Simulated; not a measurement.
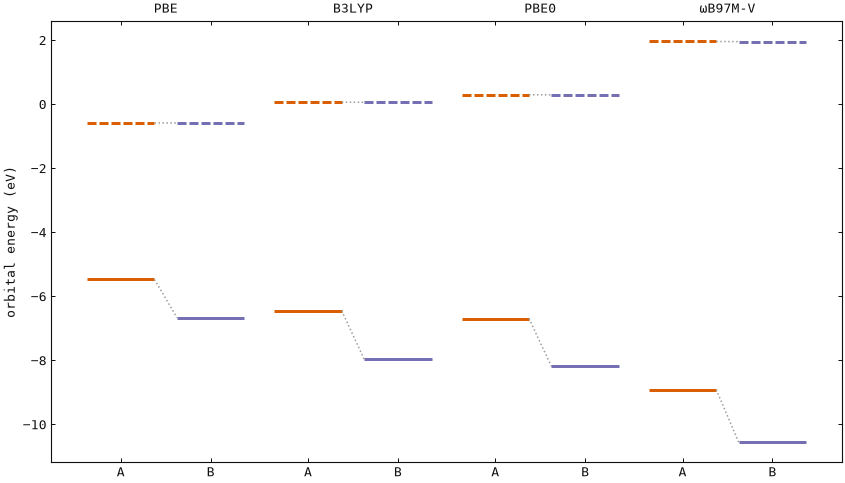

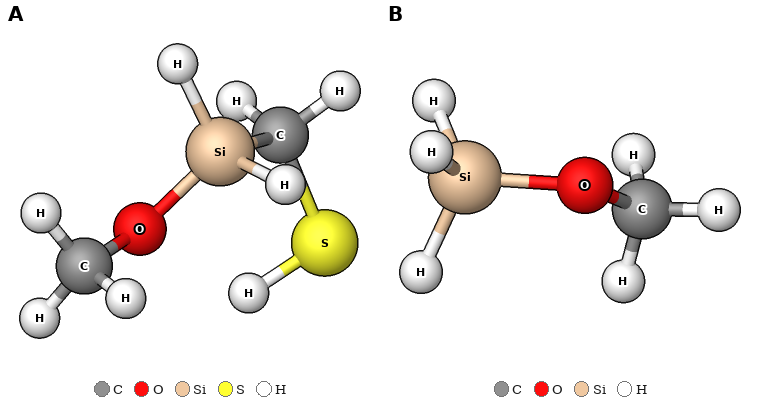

One change: A, C₂H₈OSSi (SMILES CO[SiH2]CS), becomes B, CH₆OSi (SMILES CO[SiH3]). CH₃S (bound through C) on Si is replaced by H. HOMO (solid) and LUMO (dashed) computed in def2-TZVPP at PBE0-D4/def2-TZVP geometries, both minima by their frequencies, gas phase. Empty levels above zero depend strongly on the basis.

Q: What does the change do to HOMO and LUMO?

A: PBE: the HOMO falls by 1.19 eV, the LUMO hardly moves, and the separation goes from 4.89 to 6.08 eV. B3LYP: the HOMO falls by 1.52 eV, the LUMO hardly moves, and the separation goes from 6.51 to 8.03 eV. PBE0: the HOMO falls by 1.50 eV, the LUMO hardly moves, and the separation goes from 6.99 to 8.48 eV. ωB97M-V: the HOMO falls by 1.65 eV, the LUMO hardly moves, and the separation goes from 10.87 to 12.51 eV.

Q: Do the functionals agree on the effect?

A: They agree on the direction for both levels; the HOMO shift lies between −1.65 and −1.19 eV and the LUMO shift between −0.01 and 0.00 eV, while the separations themselves differ by up to 6.4 eV between functionals.

Caveats: one conformer of each flexible molecule.
